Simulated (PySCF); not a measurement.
C$_{4}$H$_{11}$GeNSi

The calculation's input:

```
{"job": {"kind": "uv", "xc": "CAM-B3LYP", "basis": "def2-SVPD", "nstates": 8, "ntriplets": 3}, "charge": 0, "multiplicity": 1}
Ge    -2.917205    -0.598650    -0.209340
N     -1.409571    -0.055547     0.628297
C     -0.092862    -0.534641     0.216185
C      0.431803     0.188268    -0.994351
C      1.588748     0.822124    -0.916053
C      2.365027     0.767357     0.366564
Si     1.266739    -0.258666     1.544626
H     -4.047459    -0.021670     0.578167
H     -2.897863    -2.091516    -0.135791
H     -3.097335    -0.212447    -1.660249
H     -1.369629     0.928037     0.859866
H     -0.221640    -1.596088    -0.028364
H     -0.188523     0.192421    -1.882220
H      2.007268     1.376283    -1.745177
H      3.339227     0.309021     0.188038
H      2.569498     1.779036     0.722335
H      1.899788    -1.504290     1.980960
H      0.765230     0.517283     2.680570
```

Run with:

```sh
OMP_NUM_THREADS=1 python probes_run.py task.json out
```

Geometry: GFN2-xTB.

All numbers below come from PySCF 2.14.0, CAM-B3LYP/def2-SVPD, SCF density, gas phase.

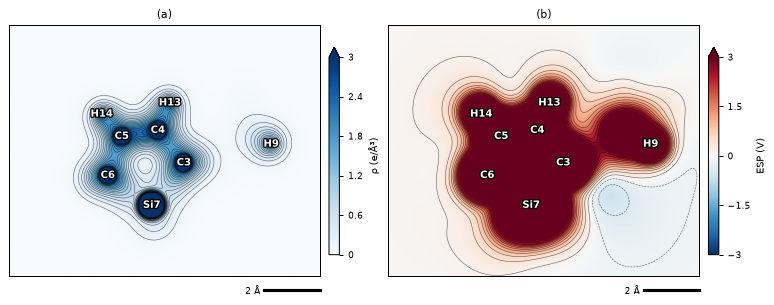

Figure 1. (a) electron density; (b) electrostatic potential on the plane of atoms C4, C3 and Si7.

> Describe what can be read from this map.

The section cuts through C, Si and H sites. C–C (1.32 Å): ρ at the midpoint is about 2.4 e/Å³. C–Si (1.91 Å): the density is about 0.92 e/Å³ at the midpoint. C–C (1.50 Å): the density is about 1.7 e/Å³ at the midpoint. C–H (1.08 Å): ρ at the midpoint is about 2 e/Å³. In this plane, outside the dense part of the molecule, the potential is most negative (−0.6 V) near N2, which lies off the plane.

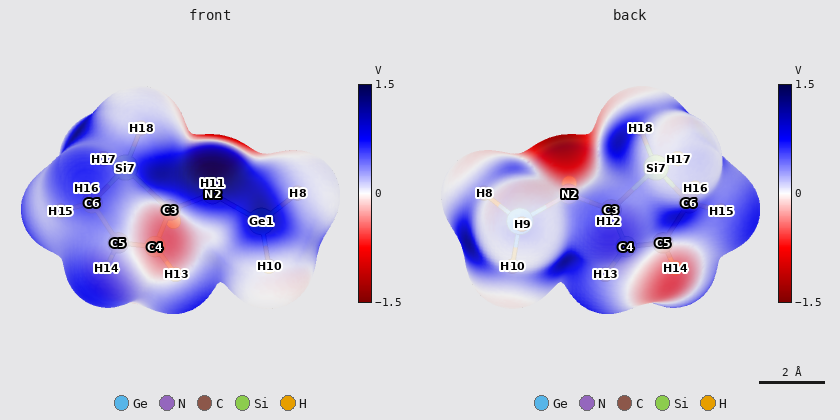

Figure 2. The electrostatic potential painted on the density surface at 0.002 e/bohr³, seen from the front and from behind; red is negative and blue positive.

> Describe the electrostatic potential map.

The most negative region (about −1.2 V, or −28 kcal/mol for a unit charge) lies over N2, the most positive (about +1.4 V, or +32 kcal/mol for a unit charge) over H11. N2 is a likely acceptor of a hydrogen bond.

The TDDFT CAM-B3LYP/def2-SVPD run behind this (18 atoms in its input) took 82 s of wall time on one thread of Intel Xeon Platinum 8375C, with a peak memory of 1.2 GiB. The host was shared, so the time is rough.
